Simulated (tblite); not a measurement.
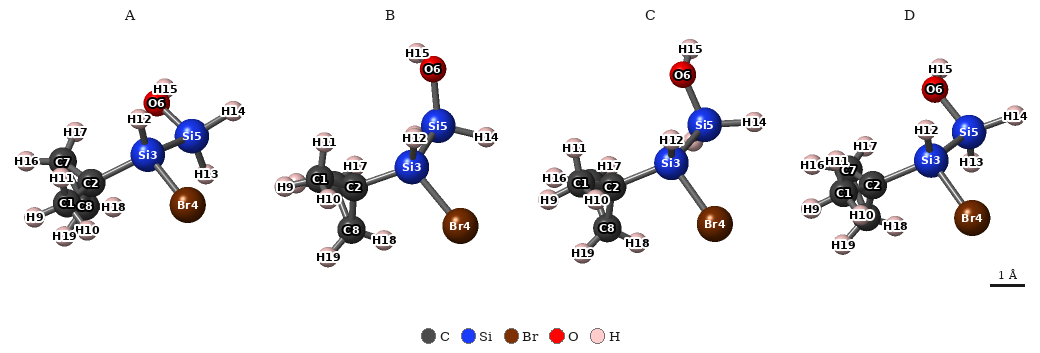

4 geometries from one relaxation of C₄H₁₁BrOSi₂, in shuffled order. The picture is a ball-and-stick view, seen from a free direction.

Method: tblite 0.8.0, GFN2-xTB geometry optimisation, gas phase. 

> Order the frames from highest to lowest energy.

B, C, D, A. They are steps 0, 77, 114, 172, at +80.9 kJ/mol, +6.66 kJ/mol, +3.28 kJ/mol relative to the last. The energy falls by 80.9 kJ/mol in 172 geometry steps. The largest move after the best rigid fit is that of H13, 1.92 Å. By element the largest moves are H 1.92 Å, O 1.61 Å, Br 1.20 Å, C 0.87 Å, Si 0.50 Å. Among the contacts that change: Si5–O6 1.709 → 1.628 Å, Si3–Si5 2.229 → 2.298 Å, C2–Si3 1.835 → 1.891 Å, C8–H18 1.128 → 1.081 Å. Bond angles that change, for instance: Si5–O6–H15 111.5° → 122.2°, Si5–Si3–H12 107.0° → 117.7°, Si3–Si5–O6 110.5° → 99.9°. Among other motions, torsion angles change about C2–Si3 by about 55°, Si5–O6 by about 55°, Si3–Si5 by about 45°.

Timing: the GFN2-xTB geometry optimisation behind this (19 atoms in its input) took 3.2 s on one thread of Arm Neoverse N1, with a peak memory of 0.18 GiB. The host was shared, so the time is rough.
